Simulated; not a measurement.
# NF3: relaxing a made-up structure

This structure for NF3 is made up. Its elements were placed in a known structure type with a cell scaled to their sizes. What cell does the guess relax to, and how far off was it?

Calculated with an electronic-structure code; DFT, PBE, plane-wave PAW, files of the set soft_1, scalar-relativistic, no spin, cell and ions relaxed at zero pressure; PAW set soft_1.

## Step 1: The structure

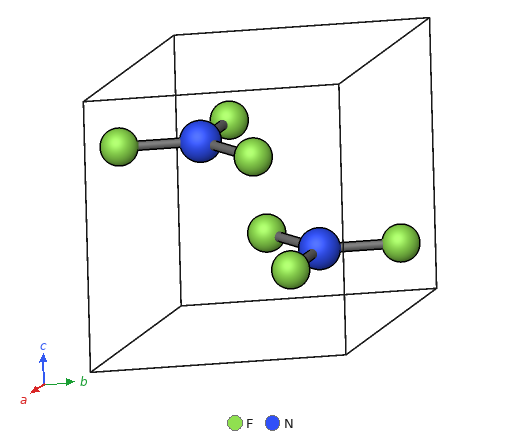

The cell as given, slightly off an axis (fluorine green, nitrogen blue).

## Step 2: Relaxation of the guess

The guessed cell has no reason to be at equilibrium. It is relaxed with the atoms, within the space group of the guess.

The input, input.yaml:

```yaml
crystal:
  lattice:
    - [4.83, 0.0, 0.0]
    - [-2.415, 4.1829027, 0.0]
    - [0.0, 0.0, 5.234]
  atoms:
    - { symbol: F, position: [0.98519999, 0.65269999, 0.75] }
    - { symbol: F, position: [0.65269999, 0.6675, 0.25] }
    - { symbol: F, position: [0.6675, 0.01480001, 0.75] }
    - { symbol: F, position: [0.01480001, 0.34730001, 0.25] }
    - { symbol: F, position: [0.34730001, 0.3325, 0.75] }
    - { symbol: F, position: [0.3325, 0.98519999, 0.25] }
    - { symbol: "N", position: [0.666666667, 0.333333333, 0.75] }
    - { symbol: "N", position: [0.333333333, 0.666666667, 0.25] }
kpoints:
  mp_grid: { grid: [7, 7, 5] }
scf:
  occupations: { method: fermi_dirac, width: 0.05 }
hamiltonian:
  xc: pbe
  pseudopotentials: { kind: paw, paw: { folder: soft_1 } }
relax:
  f_tol: 0.015
  max_steps: 70
  cell: {}
output:
  forces: true
  stress: true
```

Run with:

```console
dft run input.yaml --threads 4 --pin off --max-ram 10240MiB --backend cpu --events-out ev --progress --plain --runs-dir out
```

Numbers of over 12 decimals in the logs are rounded to 6 here.

The program printed:

```text
Engine: dft, x86_64-unknown-linux-gnu
Pseudopotentials: kind: paw
Pseudopotential: F, paw, valence charge 7, recommended cutoff 420 eV (normal), soft_1/F.paw
Pseudopotential: N, paw, valence charge 5, recommended cutoff 420 eV (normal), soft_1/N.paw
Functional definition: PBE
  parameter kappa = 0.804
  parameter beta = 0.066725
  exchange = pbe_x(kappa = kappa, mu = beta*pi^2/3)
  correlation = pbe_c(beta = beta)
Crystal: 8 atoms, lattice volume = 105.745 Å³
Basis set: ecut = 420 eV, 2045 PW (Γ), exchange–correlation on 72×72×72 points (8 copies of the dense FFT grid, shifted against one another)
Bands: 34, of which v1, the nominal top of the filled ones, is band 26 counted from 1 (25 counted from 0)
Symmetry: 12 space group operations
Space group: P63/m (ITA 176), of the structure as read, at distance tolerance 4.7e-5 Å
k-points: 27 of 245
Non-local potential: F, projectors of the file, l = 0: 2, l = 1: 2, l = 2: 1
Non-local potential: N, projectors of the file, l = 0: 2, l = 1: 2, l = 2: 1
PAW form: soft (Blöchl's): semilocal exchange-correlation on the pseudo side does not see the compensation charge
PAW one-centre angular grid: F, 110 points (default); XC on 64 Gauss nodes
PAW one-centre angular grid: N, 110 points (default); XC on 64 Gauss nodes
Initial density: superposition of atomic densities (chi_scale 0.1, normalization cell, long waves kept (reshape's long-wave potential 0.17 eV rms))
Initial wavefunctions: pseudopotential atomic-orbital guess
Functional: x = pbe(κ = 0.804, μ = 0.219515), c = pbe(β = 0.066725)
SCF iter   1: F=—  HF=-5598.571415 eV  |F-HF|=—  |Δ(HF+E_count)|=         —  Δρ=8.00e-2  dr2=1.22e0  ethr=3.10e-3  ⟨swp⟩=4.7  Hψ=3049  notcnv=0  defer=14
preconditioner: auto → LDOS  [metal: Δε(μ)=0.001 eV  Ē_g=14.429 eV  σ=0.050 eV  W_gap=0.01  n_scr=22 (ndim 8)  ℏωp=26.0 eV  f_vac=0.120  D(μ)=26.15/eV (n_scr^D=550)  β→1.0]
SCF iter   2: F=—  HF=-5598.404334 eV  |F-HF|=—  |Δ(HF+E_count)|=   1.67e-1  Δρ=3.51e-2  dr2=3.79e-1  ethr=2.34e-3  ⟨swp⟩=3.0  Hψ=1999  notcnv=0  defer=53
SCF iter   3: F=—  HF=-5598.293270 eV  |F-HF|=—  |Δ(HF+E_count)|=   1.11e-1  Δρ=1.01e-2  dr2=5.65e-2  ethr=7.28e-4  ⟨swp⟩=3.0  Hψ=1708  notcnv=0  defer=53
SCF iter   4: F=—  HF=-5598.292802 eV  |F-HF|=—  |Δ(HF+E_count)|=   4.69e-4  Δρ=5.72e-3  dr2=3.11e-2  ethr=1.09e-4  ⟨swp⟩=1.0  Hψ=865  notcnv=0  defer=53
SCF iter   5: F=—  HF=-5598.293469 eV  |F-HF|=—  |Δ(HF+E_count)|=   6.68e-4  Δρ=5.39e-3  dr2=2.40e-2  ethr=5.98e-5  ⟨swp⟩=1.0  Hψ=866  notcnv=0  defer=53
SCF iter   6: F=—  HF=-5598.291402 eV  |F-HF|=—  |Δ(HF+E_count)|=   2.07e-3  Δρ=1.12e-3  dr2=1.34e-3  ethr=4.62e-5  ⟨swp⟩=1.0  Hψ=865  notcnv=0  defer=53
SCF iter   7: F=—  HF=-5598.291510 eV  |F-HF|=—  |Δ(HF+E_count)|=   1.08e-4  Δρ=2.44e-4  dr2=4.22e-5  ethr=2.58e-6  ⟨swp⟩=1.1  Hψ=937  notcnv=0  defer=52
SCF iter   8: F=—  HF=-5598.291837 eV  |F-HF|=—  |Δ(HF+E_count)|=   3.27e-4  Δρ=2.89e-5  dr2=6.74e-7  ethr=8.11e-8  ⟨swp⟩=2.0  Hψ=1394  notcnv=0  defer=52
SCF iter   9: F=-5598.291838 eV  HF=-5598.291838 eV  |F-HF|=1.34e-8  |Δ(HF+E_count)|=   4.55e-7  Δρ=5.92e-6  dr2=2.02e-8  ethr=1.92e-10  ⟨swp⟩=4.0  Hψ=3033  notcnv=0
SCF 1 converged in 9 iterations: F = -5598.291838 eV  dr2 = 2.02e-8
  greatest PAW one-centre occupation: 0.940 electrons in one spin orbital (limit 2), on the F atom at site 5 (counted from 0), in its partial waves of l = 0
relax step   1: F+E_penalty+E_count = -5598.29183777 eV  Δ(F+E_penalty+E_count) = +0.000e0 eV  max|allowed force component| = 1.939e-1 eV/Å  Δτ_max = 0.0000 Å  P = +1.949 GPa  Ω = 105.745 Å³  (9 SCF iters, dr2 threshold 1.00e-7 eV, accepted)
[... from here on, the SCF cycles and remarks between the steps are left out ...]
relax step   2: F+E_penalty+E_count = -5598.35768697 eV  Δ(F+E_penalty+E_count) = -6.585e-2 eV  max|allowed force component| = 1.187e-2 eV/Å  Δτ_max = 0.0807 Å  P = -0.595 GPa  Ω = 121.530 Å³  energy of the carried Pulay correction = -4.627e-2 eV  (8 SCF iters, dr2 threshold 8.00e-7 eV, accepted)
relax step   3: F+E_penalty+E_count = -5598.37395241 eV  Δ(F+E_penalty+E_count) = -1.627e-2 eV  max|allowed force component| = 2.522e-2 eV/Å  Δτ_max = 0.0162 Å  P = -0.035 GPa  Ω = 118.166 Å³  energy of the carried Pulay correction = -3.695e-2 eV  (8 SCF iters, dr2 threshold 8.00e-7 eV, accepted)
relax step   4: F+E_penalty+E_count = -5598.37346105 eV  Δ(F+E_penalty+E_count) = +4.914e-4 eV  max|allowed force component| = 1.635e-2 eV/Å  Δτ_max = 0.0054 Å  P = -0.058 GPa  Ω = 118.447 Å³  energy of the carried Pulay correction = -3.774e-2 eV  (8 SCF iters, dr2 threshold 3.98e-8 eV, accepted)
relax step   5: F+E_penalty+E_count = -5598.37382175 eV  Δ(F+E_penalty+E_count) = -3.607e-4 eV  max|allowed force component| = 1.743e-2 eV/Å  Δτ_max = 0.0054 Å  P = +0.087 GPa  Ω = 118.342 Å³  energy of the carried Pulay correction = -3.745e-2 eV  (9 SCF iters, dr2 threshold 2.34e-8 eV, accepted)
relax step   6: F+E_penalty+E_count = -5598.37360813 eV  Δ(F+E_penalty+E_count) = +2.136e-4 eV  max|allowed force component| = 3.302e-4 eV/Å  Δτ_max = 0.0063 Å  P = -0.001 GPa  Ω = 118.472 Å³  energy of the carried Pulay correction = -3.781e-2 eV  (8 SCF iters, dr2 threshold 4.36e-8 eV, accepted)
[...]
relax step  34: F+E_penalty+E_count = -5598.61145234 eV  Δ(F+E_penalty+E_count) = -3.202e-2 eV  max|allowed force component| = 8.785e-3 eV/Å  Δτ_max = 0.0000 Å  P = +0.099 GPa  Ω = 156.103 Å³  stress off target by 3.67e-1 GPa  SCF on the basis re-selected at this cell (its energy is not comparable with the rows above)  (10 SCF iters)
relax step  35: F+E_penalty+E_count = -5598.60787281 eV  Δ(F+E_penalty+E_count) = +3.580e-3 eV  max|allowed force component| = 8.358e-4 eV/Å  Δτ_max = 0.0014 Å  P = +0.046 GPa  Ω = 158.876 Å³  energy of the carried Pulay correction = -7.348e-3 eV  (7 SCF iters, dr2 threshold 3.37e-7 eV, accepted)
relax step  36: F+E_penalty+E_count = -5598.60322662 eV  Δ(F+E_penalty+E_count) = +4.646e-3 eV  max|allowed force component| = 6.913e-3 eV/Å  Δτ_max = 0.0005 Å  P = -0.015 GPa  Ω = 160.616 Å³  energy of the carried Pulay correction = -1.252e-2 eV  (8 SCF iters, dr2 threshold 4.29e-8 eV, accepted)
relax step  37: F+E_penalty+E_count = -5598.61763194 eV  Δ(F+E_penalty+E_count) = -1.441e-2 eV  max|allowed force component| = 9.711e-3 eV/Å  Δτ_max = 0.0000 Å  P = +0.032 GPa  Ω = 160.616 Å³  stress off target by 1.81e-1 GPa  SCF on the basis re-selected at this cell (its energy is not comparable with the rows above)  (9 SCF iters)
relax step  38: F+E_penalty+E_count = -5598.61391968 eV  Δ(F+E_penalty+E_count) = +3.712e-3 eV  max|allowed force component| = 7.778e-4 eV/Å  Δτ_max = 0.0012 Å  P = +0.017 GPa  Ω = 162.558 Å³  energy of the carried Pulay correction = -4.951e-3 eV  (5 SCF iters, dr2 threshold 8.17e-8 eV, accepted)
relax step  39: F+E_penalty+E_count = -5598.61207461 eV  Δ(F+E_penalty+E_count) = +1.845e-3 eV  max|allowed force component| = 3.662e-3 eV/Å  Δτ_max = 0.0001 Å  P = -0.008 GPa  Ω = 163.267 Å³  energy of the carried Pulay correction = -6.867e-3 eV  (9 SCF iters, accepted)
relax step  40: F+E_penalty+E_count = -5598.61958816 eV  Δ(F+E_penalty+E_count) = -7.514e-3 eV  max|allowed force component| = 5.107e-3 eV/Å  Δτ_max = 0.0000 Å  P = +0.015 GPa  Ω = 163.267 Å³  stress off target by 9.72e-2 GPa  SCF on the basis re-selected at this cell (its energy is not comparable with the rows above)  (9 SCF iters)
relax step  41: F+E_penalty+E_count = -5598.61673292 eV  Δ(F+E_penalty+E_count) = +2.855e-3 eV  max|allowed force component| = 2.109e-4 eV/Å  Δτ_max = 0.0008 Å  P = +0.004 GPa  Ω = 164.596 Å³  energy of the carried Pulay correction = -3.275e-3 eV  (7 SCF iters, dr2 threshold 2.36e-8 eV, accepted)
relax step  42: F+E_penalty+E_count = -5598.62029195 eV  Δ(F+E_penalty+E_count) = -3.559e-3 eV  max|allowed force component| = 6.088e-4 eV/Å  Δτ_max = 0.0000 Å  P = +0.013 GPa  Ω = 164.596 Å³  stress off target by 6.13e-2 GPa  SCF on the basis re-selected at this cell (its energy is not comparable with the rows above)  (8 SCF iters)
relax step  43: F+E_penalty+E_count = -5598.61817193 eV  Δ(F+E_penalty+E_count) = +2.120e-3 eV  max|allowed force component| = 7.278e-4 eV/Å  Δτ_max = 0.0000 Å  P = -0.001 GPa  Ω = 165.542 Å³  energy of the carried Pulay correction = -2.302e-3 eV  (8 SCF iters, dr2 threshold 9.40e-9 eV, accepted)
relax step  44: F+E_penalty+E_count = -5598.62066851 eV  Δ(F+E_penalty+E_count) = -2.497e-3 eV  max|allowed force component| = 1.295e-3 eV/Å  Δτ_max = 0.0000 Å  P = +0.006 GPa  Ω = 165.542 Å³  stress off target by 3.74e-2 GPa  SCF on the basis re-selected at this cell (its energy is not comparable with the rows above)  (8 SCF iters)
basis re-selected at this cell: Δ(F+E_penalty+E_count) = -2.497e-3 eV, ΔP = +0.007 GPa vs the last step (what re-selecting the basis moved, of the pressure what is left beyond the Pulay correction that the steps carried, after the strain that the cell walked since its last selection, with what the two solves' SCF thresholds leave and, on support functions, any second-order correction that the steps lacked; it is no m [...]
SCF converged after 8 iterations
Free energy (F): -5598.620669 eV
Harris-Foulkes:  -5598.620669 eV  (|F-HF|=8.28e-11)
Internal energy: -5598.454558 eV  (E = F + TS)
E sigma→0 (E₀):  -5598.537613 eV
Entropy (-TS):   -0.166110 eV (-20.764 meV/atom)
Fermi energy:    -2.685418 eV
--- Per-component energies (eV) ---
  E_band       = -632.166637
  E_kinetic    = 1395.706244
  E_local      = -5799.041229  (includes V_loc(G=0)·N_el)
  E_nonlocal   = 595.586273
  E_hartree    = 2180.145124
  E_xc         = -567.115175
  E_vxc        = -724.482555  (∫ρ·V_xc dr)
  E_paw        = -1471.426949  (= ΣΔE_a)
  E_vpaw       = -460.231007  (= ΣTr[D̂ρ^β])
  E_aug_tail   = 0.005298  (compensation charges beyond the density's cutoff)
  E_ewald      = -1932.314144
  E_smearing   = -0.166110  (= −TS)
  E_closure    = 0.000000  (closes the sum)
  Σ components = -5598.620669   (vs F -5598.620669, Δ=0.00e0)
--- Forces (eV/Å), atoms counted from 1 ---
  atom   1  F     -0.00112332    -0.00064365     0.00000000
  atom   2  F     -0.00111908     0.00065100     0.00000000
  atom   3  F      0.00000424     0.00129465    -0.00000000
  atom   4  F      0.00112332     0.00064365    -0.00000000
  atom   5  F      0.00111908    -0.00065100    -0.00000000
  atom   6  F     -0.00000424    -0.00129465     0.00000000
  atom   7  N      0.00000000     0.00000000     0.00000000
  atom   8  N      0.00000000    -0.00000000    -0.00000000
  max |Σ_I F_I| component: 2.08e-17 eV/Å
--- Stress (GPa, compression-positive) ---
       -0.010137      -0.000000       0.000000
        0.000000      -0.010137      -0.000000
        0.000000      -0.000000       0.037392
  P = ⅓ Tr σ = 0.0057 GPa (0.057 kbar)
--- Relaxed structure (36 steps of the walk, 34 accepted, 8 SCFs on fresh bases) ---
  F+E_penalty+E_count = -5598.62066851 eV   max|allowed force component| = 1.295e-3 eV/Å   (the final SCF, on the basis selected at the relaxed cell)
  cell:  # Å, volume = 165.5423 Å³
    - [5.433390, -1.039993467848365e-18, 0.0]
    - [-2.716695, 4.705454, 0.0]
    - [0.0, 0.0, 6.474951]
  atoms:
    - { symbol: F, position: [0.990904, 0.495446, 0.75] }
    - { symbol: F, position: [0.495446, 0.504542, 0.25] }
    - { symbol: F, position: [0.504542, 0.00909559, 0.75] }
    - { symbol: F, position: [0.00909559, 0.504554, 0.25] }
    - { symbol: F, position: [0.504554, 0.495458, 0.75] }
    - { symbol: F, position: [0.495458, 0.990904, 0.25] }
    - { symbol: N, position: [0.666667, 0.333333, 0.75] }
    - { symbol: N, position: [0.333333, 0.666667, 0.25] }
```

It took 50 s on 4 threads of AMD EPYC 7B13 (Zen 3), shared host; peak memory 0.6 GiB; 3.1 min of CPU time.

The steps of the relaxation (22 of 44):

| step | energy less that of the first step (eV) | largest force component (eV/Å) | pressure (GPa) | volume (Å³) |
| --- | --- | --- | --- | --- |
| 1 | 0.0000 | 0.1939 | 1.95 | 105.74 |
| 3 | -0.0821 | 0.0252 | -0.03 | 118.17 |
| 5 | -0.0820 | 0.0174 | 0.09 | 118.34 |
| 7* | -0.1618 | 0.0022 | 1.21 | 118.47 |
| 9 | -0.1309 | 0.0036 | -0.36 | 135.24 |
| 11 | -0.1484 | 0.0013 | 0.00 | 132.95 |
| 13 | -0.2329 | 0.0020 | 0.37 | 135.76 |
| 15 | -0.1970 | 0.0054 | -0.02 | 146.24 |
| 17 | -0.1963 | 0.0161 | -0.03 | 146.46 |
| 19 | -0.1841 | 0.2599 | -0.73 | 147.67 |
| 21 | -0.1973 | 0.0578 | -0.19 | 147.88 |
| 24 | -0.2102 | 0.0521 | -0.15 | 147.87 |
| 26 | -0.2109 | 0.0123 | -0.16 | 148.69 |
| 28 | -0.2176 | 0.0059 | -0.03 | 147.79 |
| 30 | -0.3031 | 0.0086 | 0.22 | 149.89 |
| 32 | -0.2898 | 0.0025 | 0.03 | 155.45 |
| 34* | -0.3196 | 0.0088 | 0.10 | 156.10 |
| 36 | -0.3114 | 0.0069 | -0.02 | 160.62 |
| 38 | -0.3221 | 0.0008 | 0.02 | 162.56 |
| 40* | -0.3277 | 0.0051 | 0.01 | 163.27 |
| 42* | -0.3285 | 0.0006 | 0.01 | 164.60 |
| 44* | -0.3288 | 0.0013 | 0.01 | 165.54 |

Relaxation steps marked * repeat the geometry before them on a plane-wave basis chosen anew for their cell, so energy and pressure can jump there. Other such steps can lie between the rows shown. Relaxation steps 19, 22 were tried and not accepted.

Forces are held to the 12 operations that the run works with; a distortion that breaks them can't arise in this run.

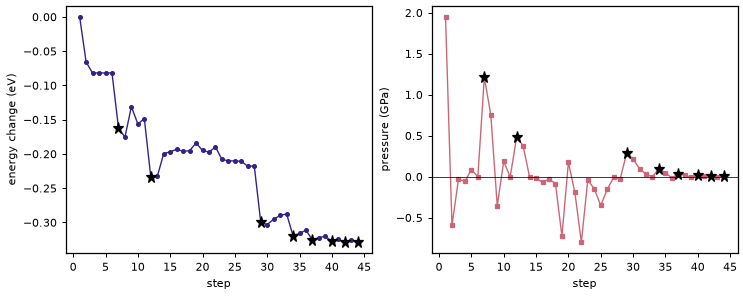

Energy and pressure along the relaxation. Stars mark steps on a basis chosen anew.

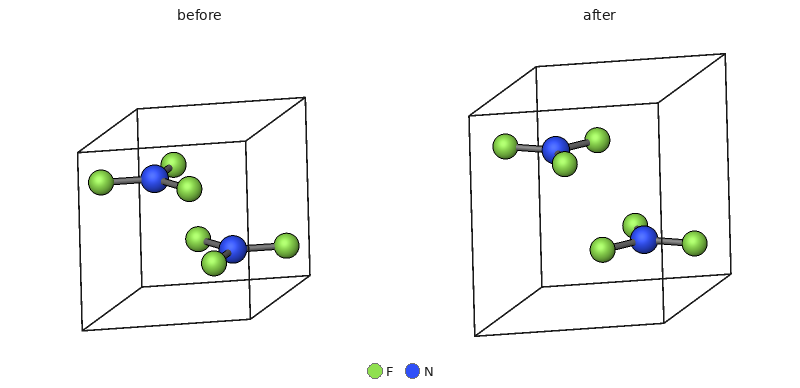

The structure before and after the relaxation, drawn at the same scale.

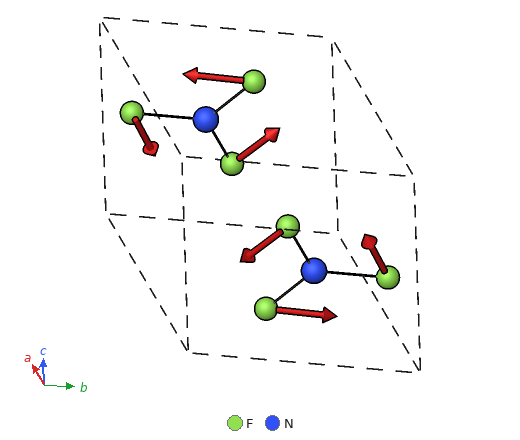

Displacements in the relaxation, exaggerated, measured against the changing cell; the longest in the cell stands for 0.87 Å.

| cell as run | before | after | change |
| --- | --- | --- | --- |
| a (Å) | 4.830 | 5.433 | +12.5 % |
| b (Å) | 4.830 | 5.433 | +12.5 % |
| c (Å) | 5.234 | 6.475 | +23.7 % |
| volume (Å³/atom) | 13.22 | 20.69 | +56.5 % |

The atoms that moved most (Å, as changes of fractional coordinates times the final cell):

| atom | dx | dy | dz | length |
| --- | --- | --- | --- | --- |
| F6 | 0.870 | 0.027 | 0.000 | 0.870 |
| F3 | -0.870 | -0.027 | 0.000 | 0.870 |
| F2 | -0.412 | -0.767 | 0.000 | 0.870 |
| F5 | 0.412 | 0.767 | 0.000 | 0.870 |
| F1 | 0.458 | -0.740 | 0.000 | 0.870 |
| F4 | -0.458 | 0.740 | 0.000 | 0.870 |

The relaxed structure:

```xyz
8
Lattice="5.4334 0.0000 0.0000 -2.7167 4.7055 0.0000 0.0000 0.0000 6.4750" Properties=species:S:1:pos:R:3 pbc="T T T"
F     4.0380    2.3313    4.8562
F     1.3213    2.3741    1.6187
F     2.7167    0.0428    4.8562
F    -1.3213    2.3742    1.6187
F     1.3954    2.3314    4.8562
F     0.0000    4.6627    1.6187
N     2.7167    1.5685    4.8562
N     0.0000    3.1370    1.6187
```

Numbers from this step:

```yaml
free_energy: -5598.6207 eV
energy_at_zero_smearing: -5598.5376 eV
smearing_term_ts: 0.1661 eV
fermi_energy: -2.685 eV
electrons: 52
symmetry_operations: 12
pressure: 0.005706 GPa
```

The shortest distance of each pair, which need not be the same contact before and after:

| pair | guess (Å) | relaxed (Å) |
| --- | --- | --- |
| F–N | 1.541 | 1.526 |
| F–F | 2.668 | 2.643 |
| N–N | 3.824 | 4.508 |

The relaxation ends with a largest force component of 0.0013 eV/Å and a pressure of 0.01 GPa.

## Step 3: Outcome

```json
{
  "space group, relaxed": "P6_3/mmc",
  "conventional cell": "a = 5.433, b = 5.433, c = 6.475 Å; α = 90.0°, β = 90.0°, γ = 120.0°",
  "volume per atom": "20.69 Å³ (guess 13.22)"
}
```

**Reading.** NF3 relaxes to P6_3/mmc with a = 5.433, b = 5.433 and c = 6.475 Å. The guessed volume was 36 % too small. The symmetry rose from P6_3/m to P6_3/mmc, so the distortion of the structure type doesn't survive with these elements. Mesh and cutoff weren't tested. A vector of the cell changed its length by 24 %, so the starting arrangement is largely lost and the mesh was laid for another shape. No dispersion term is used, so weakly bound directions may come out too long. Nothing here tests whether the compound is stable against decomposition.

[Logs are printed without paths, hosts, clocks, repeated set-up lines and the standing remarks that a program may print on its own settings, such as how far it seeks lower states.]

[Hosts, paths, dates, database ids (printed as entryN), source tags and the programs' standing remarks are cut or masked in the printed files.]
